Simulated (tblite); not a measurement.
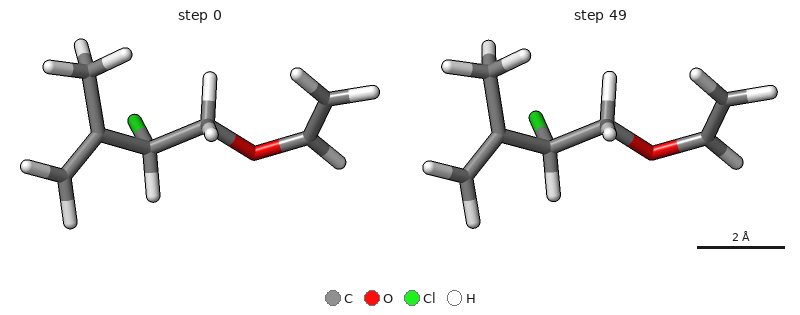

The structure of C7H11ClO before (left) and after (right) a relaxation, at one scale.

A stick model, seen at a tilt.

Theory: GFN2-xTB geometry optimisation, gas phase (tblite). 

### Describe what moved and what it gained.

The energy falls by 0.112 eV in 49 geometry steps. The largest move after the best rigid fit is that of an H atom, 0.18 Å. By element the largest moves are H 0.18 Å, Cl 0.09 Å, O 0.07 Å, C 0.06 Å. Near-neighbour distances that change, for instance: C–O 1.451 → 1.409 Å, C–C 1.348 → 1.324 Å, C–C 1.549 → 1.526 Å, C–C 1.523 → 1.501 Å.

The GFN2-xTB geometry optimisation behind this (20 atoms in its input) took 0.51 s on one thread of Intel Xeon at 2.7 GHz, with a peak memory of 0.18 GiB. The host was shared, so the time is rough.
